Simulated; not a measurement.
# Molecular dynamics, with input and output: AlNH2Cl2 (part 1 of 4)

The run: molecular dynamics of AlNH2Cl2. Method and program: RKS r2SCAN-D4/def2-SVP.

It belongs to a series of runs on one base structure; here: dynamics from the start.

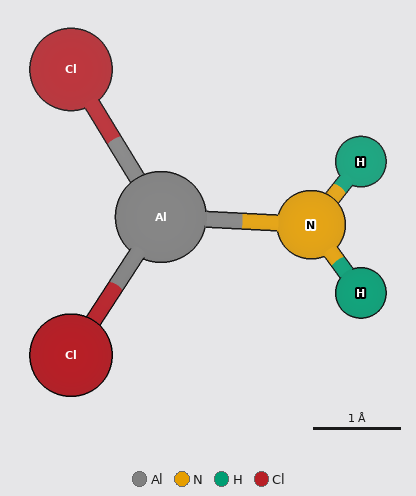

**Figure 1.** The structure as given in the input (ball-and-stick view, seen at a tilt). Sticks mark near contacts. Bond lengths as drawn: Al–Cl 2.09 Å, Al–N 1.75 Å and H–N 1.02 Å.

## The input
```yaml
crystal:
  periodic: [false, false, false]
  atoms:
    - { symbol: Al, position_ang: [0.0, 0.0, 0.043904] }
    - { symbol: "N", position_ang: [0.0, 0.0, 1.79809] }
    - { symbol: H, position_ang: [-0.831876, -0.045944, 2.378085] }
    - { symbol: H, position_ang: [0.831876, 0.045944, 2.378085] }
    - { symbol: Cl, position_ang: [1.810611, 0.099322, -1.004082] }
    - { symbol: Cl, position_ang: [-1.810611, -0.099322, -1.004082] }
basis:
  gaussian: { orbitals: def2-SVP }
hamiltonian:
  xc: r2scan
  dispersion: d4
md:
  timestep: 1.0
  n_steps: 100
  ensemble: nvt_nose_hoover
  temperature: 500.0
  initial_velocities: maxwell_boltzmann
  seed: 693835
  nose_hoover: { tau: 100.0, chain_length: 5 }
```

Machine: 2 threads of Arm Neoverse V1, 24 GiB of memory available, shared host.

Command:
```bash
dft run input.yaml --threads 2 --pin off --max-ram 3072MiB --backend cpu --events-out ev --progress --plain --runs-dir out
```

## The program's output
```
Engine: dft, aarch64-unknown-linux-gnu
Functional definition: r2SCAN
  parameter k0 = 0.174
  parameter k1 = 0.065
  parameter a1 = 4.9479
  exchange = r2scan_x(k0 = k0, k1 = k1, a1 = a1)
  correlation = r2scan_c
871 factors; their error is unknown
mean field evaluation 1: about -33148.3957 eV, gradient 6.0e1 eV
mean field evaluation 2: about -33118.2494 eV, gradient 1.1e2 eV
mean field evaluation 4: about -33155.7053 eV, gradient 6.4e0 eV
mean field evaluation 8: about -33155.7546 eV, gradient 1.4e-1 eV
mean field evaluation 16: about -33155.7547 eV, gradient 1.7e-5 eV
mean field -33155.75466593 eV, -1218.4515101953 hartree, gradient 1.7e-5 eV, S^2 0.000000; 0 other end points of the search recorded, 0 dependent functions left out
the calculation of the forces begins
reference -33155.75467550 eV, -1218.4515105469 hartree; 28, 28 occupied and 50, 50 virtual orbitals, 871 factors
md step     0: t =     0.00 fs  T =   500.0 K  F+E_penalty+E_count = -33155.78863455 eV  E_kin = 0.258520 eV  conserved = -33155.53011455 eV  (28 SCF iters)
these checks for a lower state are left out or cut short: starts, cluster_reference, orbital_swaps, neighbouring_geometries, increment
871 factors; their error is unknown
mean field -33155.74215730 eV, -1218.4510505114 hartree, gradient 6.1e-6 eV, S^2 0.000000; 0 other end points of the search recorded, 0 dependent functions left out
the calculation of the forces begins
reference -33155.74216686 eV, -1218.4510508629 hartree; 28, 28 occupied and 50, 50 virtual orbitals, 871 factors
md step     1: t =     1.00 fs  T =   478.4 K  F+E_penalty+E_count = -33155.77605559 eV  E_kin = 0.247343 eV  conserved = -33155.52871292 eV  (30 SCF iters, 3 dispersion substeps)
[... from here on the SCF iterations and repeated set-up lines of each step are left out, up to the last step ...]
md step     2: t =     2.00 fs  T =   440.9 K  F+E_penalty+E_count = -33155.75529311 eV  E_kin = 0.227961 eV  conserved = -33155.52733486 eV  (30 SCF iters, 3 dispersion substeps)
md step     3: t =     3.00 fs  T =   423.4 K  F+E_penalty+E_count = -33155.74654946 eV  E_kin = 0.218899 eV  conserved = -33155.52766064 eV  (29 SCF iters, 3 dispersion substeps)
md step     4: t =     4.00 fs  T =   418.6 K  F+E_penalty+E_count = -33155.74547756 eV  E_kin = 0.216408 eV  conserved = -33155.52909374 eV  (29 SCF iters, 3 dispersion substeps)
md step     5: t =     5.00 fs  T =   391.4 K  F+E_penalty+E_count = -33155.73183857 eV  E_kin = 0.202346 eV  conserved = -33155.52953622 eV  (29 SCF iters, 3 dispersion substeps)
md step     6: t =     6.00 fs  T =   335.5 K  F+E_penalty+E_count = -33155.70114504 eV  E_kin = 0.173452 eV  conserved = -33155.52776371 eV  (29 SCF iters, 3 dispersion substeps)
md step     7: t =     7.00 fs  T =   294.7 K  F+E_penalty+E_count = -33155.67900716 eV  E_kin = 0.152391 eV  conserved = -33155.52672067 eV  (29 SCF iters, 3 dispersion substeps)
md step     8: t =     8.00 fs  T =   291.7 K  F+E_penalty+E_count = -33155.67921491 eV  E_kin = 0.150805 eV  conserved = -33155.52855760 eV  (29 SCF iters, 3 dispersion substeps)
md step     9: t =     9.00 fs  T =   284.7 K  F+E_penalty+E_count = -33155.67661831 eV  E_kin = 0.147192 eV  conserved = -33155.52962967 eV  (29 SCF iters, 3 dispersion substeps)
md step    10: t =    10.00 fs  T =   245.0 K  F+E_penalty+E_count = -33155.65478585 eV  E_kin = 0.126697 eV  conserved = -33155.52835491 eV  (29 SCF iters, 3 dispersion substeps)
md step    11: t =    11.00 fs  T =   200.8 K  F+E_penalty+E_count = -33155.63056916 eV  E_kin = 0.103827 eV  conserved = -33155.52707176 eV  (29 SCF iters, 3 dispersion substeps)
md step    12: t =    12.00 fs  T =   185.2 K  F+E_penalty+E_count = -33155.62277623 eV  E_kin = 0.095763 eV  conserved = -33155.52741157 eV  (29 SCF iters, 3 dispersion substeps)
md step    13: t =    13.00 fs  T =   190.1 K  F+E_penalty+E_count = -33155.62664858 eV  E_kin = 0.098271 eV  conserved = -33155.52885339 eV  (29 SCF iters, 3 dispersion substeps)
md step    14: t =    14.00 fs  T =   179.0 K  F+E_penalty+E_count = -33155.62142842 eV  E_kin = 0.092561 eV  conserved = -33155.52943222 eV  (29 SCF iters, 3 dispersion substeps)
md step    15: t =    15.00 fs  T =   141.6 K  F+E_penalty+E_count = -33155.60038267 eV  E_kin = 0.073220 eV  conserved = -33155.52781522 eV  (29 SCF iters, 3 dispersion substeps)
md step    16: t =    16.00 fs  T =   118.0 K  F+E_penalty+E_count = -33155.58697575 eV  E_kin = 0.061017 eV  conserved = -33155.52669293 eV  (29 SCF iters, 3 dispersion substeps)
md step    17: t =    17.00 fs  T =   132.4 K  F+E_penalty+E_count = -33155.59607412 eV  E_kin = 0.068458 eV  conserved = -33155.52843857 eV  (29 SCF iters, 3 dispersion substeps)
md step    18: t =    18.00 fs  T =   145.9 K  F+E_penalty+E_count = -33155.60404063 eV  E_kin = 0.075441 eV  conserved = -33155.52953043 eV  (29 SCF iters, 3 dispersion substeps)
md step    19: t =    19.00 fs  T =   129.8 K  F+E_penalty+E_count = -33155.59439015 eV  E_kin = 0.067126 eV  conserved = -33155.52831337 eV  (28 SCF iters, 3 dispersion substeps)
md step    20: t =    20.00 fs  T =   110.1 K  F+E_penalty+E_count = -33155.58294909 eV  E_kin = 0.056912 eV  conserved = -33155.52719835 eV  (30 SCF iters, 3 dispersion substeps)
md step    21: t =    21.00 fs  T =   115.5 K  F+E_penalty+E_count = -33155.58606156 eV  E_kin = 0.059719 eV  conserved = -33155.52761777 eV  (31 SCF iters, 3 dispersion substeps)
md step    22: t =    22.00 fs  T =   135.9 K  F+E_penalty+E_count = -33155.59778420 eV  E_kin = 0.070291 eV  conserved = -33155.52890698 eV  (30 SCF iters, 3 dispersion substeps)
md step    23: t =    23.00 fs  T =   138.2 K  F+E_penalty+E_count = -33155.59925962 eV  E_kin = 0.071447 eV  conserved = -33155.52938807 eV  (30 SCF iters, 3 dispersion substeps)
md step    24: t =    24.00 fs  T =   113.3 K  F+E_penalty+E_count = -33155.58479397 eV  E_kin = 0.058569 eV  conserved = -33155.52795774 eV  (30 SCF iters, 3 dispersion substeps)
md step    25: t =    25.00 fs  T =    97.1 K  F+E_penalty+E_count = -33155.57522925 eV  E_kin = 0.050182 eV  conserved = -33155.52692055 eV  (30 SCF iters, 3 dispersion substeps)
md step    26: t =    26.00 fs  T =   112.4 K  F+E_penalty+E_count = -33155.58446466 eV  E_kin = 0.058094 eV  conserved = -33155.52839301 eV  (30 SCF iters, 3 dispersion substeps)
md step    27: t =    27.00 fs  T =   127.2 K  F+E_penalty+E_count = -33155.59284476 eV  E_kin = 0.065776 eV  conserved = -33155.52927122 eV  (30 SCF iters, 3 dispersion substeps)
md step    28: t =    28.00 fs  T =   119.2 K  F+E_penalty+E_count = -33155.58732003 eV  E_kin = 0.061644 eV  conserved = -33155.52807495 eV  (31 SCF iters, 3 dispersion substeps)
md step    29: t =    29.00 fs  T =   114.4 K  F+E_penalty+E_count = -33155.58361974 eV  E_kin = 0.059151 eV  conserved = -33155.52706291 eV  (30 SCF iters, 3 dispersion substeps)
md step    30: t =    30.00 fs  T =   139.2 K  F+E_penalty+E_count = -33155.59663873 eV  E_kin = 0.071977 eV  conserved = -33155.52747864 eV  (31 SCF iters, 3 dispersion substeps)
md step    31: t =    31.00 fs  T =   183.6 K  F+E_penalty+E_count = -33155.62048861 eV  E_kin = 0.094921 eV  conserved = -33155.52868081 eV  (30 SCF iters, 3 dispersion substeps)
md step    32: t =    32.00 fs  T =   216.5 K  F+E_penalty+E_count = -33155.63762069 eV  E_kin = 0.111960 eV  conserved = -33155.52915500 eV  (30 SCF iters, 3 dispersion substeps)
md step    33: t =    33.00 fs  T =   229.3 K  F+E_penalty+E_count = -33155.64248032 eV  E_kin = 0.118553 eV  conserved = -33155.52786103 eV  (30 SCF iters, 3 dispersion substeps)
md step    34: t =    34.00 fs  T =   253.6 K  F+E_penalty+E_count = -33155.65372863 eV  E_kin = 0.131102 eV  conserved = -33155.52705126 eV  (30 SCF iters, 3 dispersion substeps)
md step    35: t =    35.00 fs  T =   305.4 K  F+E_penalty+E_count = -33155.68158344 eV  E_kin = 0.157921 eV  conserved = -33155.52867142 eV  (30 SCF iters, 3 dispersion substeps)
md step    36: t =    36.00 fs  T =   348.4 K  F+E_penalty+E_count = -33155.70390926 eV  E_kin = 0.180156 eV  conserved = -33155.52946136 eV  (30 SCF iters, 3 dispersion substeps)
md step    37: t =    37.00 fs  T =   361.1 K  F+E_penalty+E_count = -33155.70840978 eV  E_kin = 0.186686 eV  conserved = -33155.52820350 eV  (30 SCF iters, 3 dispersion substeps)
md step    38: t =    38.00 fs  T =   369.7 K  F+E_penalty+E_count = -33155.71130022 eV  E_kin = 0.191172 eV  conserved = -33155.52741569 eV  (28 SCF iters, 3 dispersion substeps)
md step    39: t =    39.00 fs  T =   395.7 K  F+E_penalty+E_count = -33155.72447749 eV  E_kin = 0.204611 eV  conserved = -33155.52801362 eV  (30 SCF iters, 3 dispersion substeps)
md step    40: t =    40.00 fs  T =   425.4 K  F+E_penalty+E_count = -33155.73989249 eV  E_kin = 0.219927 eV  conserved = -33155.52904663 eV  (30 SCF iters, 3 dispersion substeps)
md step    41: t =    41.00 fs  T =   432.8 K  F+E_penalty+E_count = -33155.74289102 eV  E_kin = 0.223768 eV  conserved = -33155.52918993 eV  (28 SCF iters, 3 dispersion substeps)
md step    42: t =    42.00 fs  T =   417.7 K  F+E_penalty+E_count = -33155.73282104 eV  E_kin = 0.215968 eV  conserved = -33155.52790718 eV  (28 SCF iters, 3 dispersion substeps)
md step    43: t =    43.00 fs  T =   411.1 K  F+E_penalty+E_count = -33155.72799571 eV  E_kin = 0.212556 eV  conserved = -33155.52746546 eV  (29 SCF iters, 3 dispersion substeps)
md step    44: t =    44.00 fs  T =   420.8 K  F+E_penalty+E_count = -33155.73353911 eV  E_kin = 0.217552 eV  conserved = -33155.52899950 eV  (29 SCF iters, 3 dispersion substeps)
md step    45: t =    45.00 fs  T =   411.6 K  F+E_penalty+E_count = -33155.72812119 eV  E_kin = 0.212800 eV  conserved = -33155.52933136 eV  (28 SCF iters, 3 dispersion substeps)
md step    46: t =    46.00 fs  T =   372.2 K  F+E_penalty+E_count = -33155.70544278 eV  E_kin = 0.192426 eV  conserved = -33155.52797821 eV  (28 SCF iters, 3 dispersion substeps)
md step    47: t =    47.00 fs  T =   332.4 K  F+E_penalty+E_count = -33155.68335303 eV  E_kin = 0.171838 eV  conserved = -33155.52734261 eV  (28 SCF iters, 3 dispersion substeps)
md step    48: t =    48.00 fs  T =   311.2 K  F+E_penalty+E_count = -33155.67210198 eV  E_kin = 0.160896 eV  conserved = -33155.52784009 eV  (28 SCF iters, 3 dispersion substeps)
md step    49: t =    49.00 fs  T =   298.2 K  F+E_penalty+E_count = -33155.66533932 eV  E_kin = 0.154184 eV  conserved = -33155.52856763 eV  (28 SCF iters, 3 dispersion substeps)
md step    50: t =    50.00 fs  T =   275.6 K  F+E_penalty+E_count = -33155.65290476 eV  E_kin = 0.142475 eV  conserved = -33155.52858933 eV  (29 SCF iters, 3 dispersion substeps)
md step    51: t =    51.00 fs  T =   246.0 K  F+E_penalty+E_count = -33155.63582586 eV  E_kin = 0.127171 eV  conserved = -33155.52750814 eV  (29 SCF iters, 3 dispersion substeps)
md step    52: t =    52.00 fs  T =   235.5 K  F+E_penalty+E_count = -33155.62948894 eV  E_kin = 0.121760 eV  conserved = -33155.52723902 eV  (28 SCF iters, 3 dispersion substeps)
md step    53: t =    53.00 fs  T =   247.2 K  F+E_penalty+E_count = -33155.63639433 eV  E_kin = 0.127793 eV  conserved = -33155.52878458 eV  (29 SCF iters, 3 dispersion substeps)
md step    54: t =    54.00 fs  T =   245.3 K  F+E_penalty+E_count = -33155.63509207 eV  E_kin = 0.126825 eV  conserved = -33155.52915351 eV  (27 SCF iters, 3 dispersion substeps)
md step    55: t =    55.00 fs  T =   218.7 K  F+E_penalty+E_count = -33155.61933336 eV  E_kin = 0.113054 eV  conserved = -33155.52784328 eV  (28 SCF iters, 3 dispersion substeps)
md step    56: t =    56.00 fs  T =   195.7 K  F+E_penalty+E_count = -33155.60638056 eV  E_kin = 0.101199 eV  conserved = -33155.52736479 eV  (28 SCF iters, 3 dispersion substeps)
md step    57: t =    57.00 fs  T =   190.9 K  F+E_penalty+E_count = -33155.60393092 eV  E_kin = 0.098696 eV  conserved = -33155.52801075 eV  (28 SCF iters, 3 dispersion substeps)
md step    58: t =    58.00 fs  T =   189.1 K  F+E_penalty+E_count = -33155.60304137 eV  E_kin = 0.097747 eV  conserved = -33155.52866630 eV  (27 SCF iters, 3 dispersion substeps)
md step    59: t =    59.00 fs  T =   173.1 K  F+E_penalty+E_count = -33155.59404437 eV  E_kin = 0.089474 eV  conserved = -33155.52852577 eV  (28 SCF iters, 3 dispersion substeps)
md step    60: t =    60.00 fs  T =   149.0 K  F+E_penalty+E_count = -33155.57997385 eV  E_kin = 0.077014 eV  conserved = -33155.52744655 eV  (28 SCF iters, 3 dispersion substeps)
md step    61: t =    61.00 fs  T =   142.9 K  F+E_penalty+E_count = -33155.57620989 eV  E_kin = 0.073874 eV  conserved = -33155.52731692 eV  (29 SCF iters, 3 dispersion substeps)
md step    62: t =    62.00 fs  T =   155.7 K  F+E_penalty+E_count = -33155.58378780 eV  E_kin = 0.080517 eV  conserved = -33155.52877082 eV  (28 SCF iters, 3 dispersion substeps)
md step    63: t =    63.00 fs  T =   155.8 K  F+E_penalty+E_count = -33155.58330000 eV  E_kin = 0.080580 eV  conserved = -33155.52877499 eV  (28 SCF iters, 3 dispersion substeps)
md step    64: t =    64.00 fs  T =   141.4 K  F+E_penalty+E_count = -33155.57396931 eV  E_kin = 0.073109 eV  conserved = -33155.52745670 eV  (28 SCF iters, 3 dispersion substeps)
md step    65: t =    65.00 fs  T =   141.0 K  F+E_penalty+E_count = -33155.57319166 eV  E_kin = 0.072908 eV  conserved = -33155.52740833 eV  (28 SCF iters, 3 dispersion substeps)
md step    66: t =    66.00 fs  T =   158.9 K  F+E_penalty+E_count = -33155.58258922 eV  E_kin = 0.082179 eV  conserved = -33155.52810861 eV  (28 SCF iters, 3 dispersion substeps)
md step    67: t =    67.00 fs  T =   177.7 K  F+E_penalty+E_count = -33155.59189400 eV  E_kin = 0.091878 eV  conserved = -33155.52837308 eV  (28 SCF iters, 3 dispersion substeps)
md step    68: t =    68.00 fs  T =   188.8 K  F+E_penalty+E_count = -33155.59653473 eV  E_kin = 0.097602 eV  conserved = -33155.52802200 eV  (28 SCF iters, 3 dispersion substeps)
md step    69: t =    69.00 fs  T =   202.9 K  F+E_penalty+E_count = -33155.60226333 eV  E_kin = 0.104921 eV  conserved = -33155.52722969 eV  (29 SCF iters, 3 dispersion substeps)
md step    70: t =    70.00 fs  T =   239.1 K  F+E_penalty+E_count = -33155.62024538 eV  E_kin = 0.123628 eV  conserved = -33155.52742262 eV  (30 SCF iters, 3 dispersion substeps)
md step    71: t =    71.00 fs  T =   290.5 K  F+E_penalty+E_count = -33155.64700928 eV  E_kin = 0.150204 eV  conserved = -33155.52872885 eV  (28 SCF iters, 3 dispersion substeps)
md step    72: t =    72.00 fs  T =   328.6 K  F+E_penalty+E_count = -33155.66518743 eV  E_kin = 0.169924 eV  conserved = -33155.52851363 eV  (28 SCF iters, 3 dispersion substeps)
md step    73: t =    73.00 fs  T =   356.5 K  F+E_penalty+E_count = -33155.67704577 eV  E_kin = 0.184332 eV  conserved = -33155.52744810 eV  (30 SCF iters, 3 dispersion substeps)
md step    74: t =    74.00 fs  T =   396.1 K  F+E_penalty+E_count = -33155.69628359 eV  E_kin = 0.204799 eV  conserved = -33155.52786731 eV  (29 SCF iters, 3 dispersion substeps)
md step    75: t =    75.00 fs  T =   439.5 K  F+E_penalty+E_count = -33155.71769787 eV  E_kin = 0.227259 eV  conserved = -33155.52866614 eV  (30 SCF iters, 3 dispersion substeps)
md step    76: t =    76.00 fs  T =   465.7 K  F+E_penalty+E_count = -33155.72928324 eV  E_kin = 0.240781 eV  conserved = -33155.52874115 eV  (30 SCF iters, 3 dispersion substeps)
md step    77: t =    77.00 fs  T =   470.5 K  F+E_penalty+E_count = -33155.72919115 eV  E_kin = 0.243263 eV  conserved = -33155.52825883 eV  (28 SCF iters, 3 dispersion substeps)
md step    78: t =    78.00 fs  T =   468.0 K  F+E_penalty+E_count = -33155.72509924 eV  E_kin = 0.241993 eV  conserved = -33155.52754256 eV  (29 SCF iters, 3 dispersion substeps)
md step    79: t =    79.00 fs  T =   474.9 K  F+E_penalty+E_count = -33155.72683580 eV  E_kin = 0.245539 eV  conserved = -33155.52785863 eV  (29 SCF iters, 3 dispersion substeps)
md step    80: t =    80.00 fs  T =   480.7 K  F+E_penalty+E_count = -33155.72880115 eV  E_kin = 0.248532 eV  conserved = -33155.52899402 eV  (29 SCF iters, 3 dispersion substeps)
md step    81: t =    81.00 fs  T =   460.8 K  F+E_penalty+E_count = -33155.71568708 eV  E_kin = 0.238252 eV  conserved = -33155.52830059 eV  (29 SCF iters, 3 dispersion substeps)
md step    82: t =    82.00 fs  T =   429.3 K  F+E_penalty+E_count = -33155.69606902 eV  E_kin = 0.221944 eV  conserved = -33155.52702247 eV  (28 SCF iters, 3 dispersion substeps)
md step    83: t =    83.00 fs  T =   413.6 K  F+E_penalty+E_count = -33155.68666635 eV  E_kin = 0.213828 eV  conserved = -33155.52767157 eV  (29 SCF iters, 3 dispersion substeps)
md step    84: t =    84.00 fs  T =   402.7 K  F+E_penalty+E_count = -33155.67996093 eV  E_kin = 0.208202 eV  conserved = -33155.52847917 eV  (29 SCF iters, 3 dispersion substeps)
md step    85: t =    85.00 fs  T =   377.0 K  F+E_penalty+E_count = -33155.66458269 eV  E_kin = 0.194905 eV  conserved = -33155.52821366 eV  (29 SCF iters, 3 dispersion substeps)
md step    86: t =    86.00 fs  T =   342.1 K  F+E_penalty+E_count = -33155.64415566 eV  E_kin = 0.176880 eV  conserved = -33155.52749841 eV  (29 SCF iters, 3 dispersion substeps)
md step    87: t =    87.00 fs  T =   318.6 K  F+E_penalty+E_count = -33155.62998250 eV  E_kin = 0.164748 eV  conserved = -33155.52702209 eV  (29 SCF iters, 3 dispersion substeps)
md step    88: t =    88.00 fs  T =   317.3 K  F+E_penalty+E_count = -33155.62850318 eV  E_kin = 0.164074 eV  conserved = -33155.52773761 eV  (29 SCF iters, 3 dispersion substeps)
md step    89: t =    89.00 fs  T =   317.9 K  F+E_penalty+E_count = -33155.62836283 eV  E_kin = 0.164349 eV  conserved = -33155.52885665 eV  (29 SCF iters, 3 dispersion substeps)
md step    90: t =    90.00 fs  T =   294.8 K  F+E_penalty+E_count = -33155.61400148 eV  E_kin = 0.152417 eV  conserved = -33155.52792098 eV  (29 SCF iters, 3 dispersion substeps)
md step    91: t =    91.00 fs  T =   267.6 K  F+E_penalty+E_count = -33155.59722678 eV  E_kin = 0.138369 eV  conserved = -33155.52658086 eV  (29 SCF iters, 3 dispersion substeps)
md step    92: t =    92.00 fs  T =   265.3 K  F+E_penalty+E_count = -33155.59558321 eV  E_kin = 0.137176 eV  conserved = -33155.52745755 eV  (29 SCF iters, 3 dispersion substeps)
md step    93: t =    93.00 fs  T =   271.3 K  F+E_penalty+E_count = -33155.59835133 eV  E_kin = 0.140277 eV  conserved = -33155.52847673 eV  (29 SCF iters, 3 dispersion substeps)
md step    94: t =    94.00 fs  T =   260.3 K  F+E_penalty+E_count = -33155.59102691 eV  E_kin = 0.134608 eV  conserved = -33155.52817522 eV  (29 SCF iters, 3 dispersion substeps)
md step    95: t =    95.00 fs  T =   238.4 K  F+E_penalty+E_count = -33155.57753140 eV  E_kin = 0.123240 eV  conserved = -33155.52733166 eV  (29 SCF iters, 3 dispersion substeps)
md step    96: t =    96.00 fs  T =   228.9 K  F+E_penalty+E_count = -33155.57096752 eV  E_kin = 0.118368 eV  conserved = -33155.52685635 eV  (29 SCF iters, 3 dispersion substeps)
md step    97: t =    97.00 fs  T =   242.7 K  F+E_penalty+E_count = -33155.57775510 eV  E_kin = 0.125469 eV  conserved = -33155.52778473 eV  (28 SCF iters, 3 dispersion substeps)
md step    98: t =    98.00 fs  T =   253.2 K  F+E_penalty+E_count = -33155.58336523 eV  E_kin = 0.130921 eV  conserved = -33155.52926229 eV  (29 SCF iters, 3 dispersion substeps)
```

Run time: the r2SCAN-D4/def2-SVP dynamics run behind this (6 atoms in its input) took 4.8 min of wall time on 2 threads of Arm Neoverse V1. The machine was shared, so the time is rough. The program was a development build.
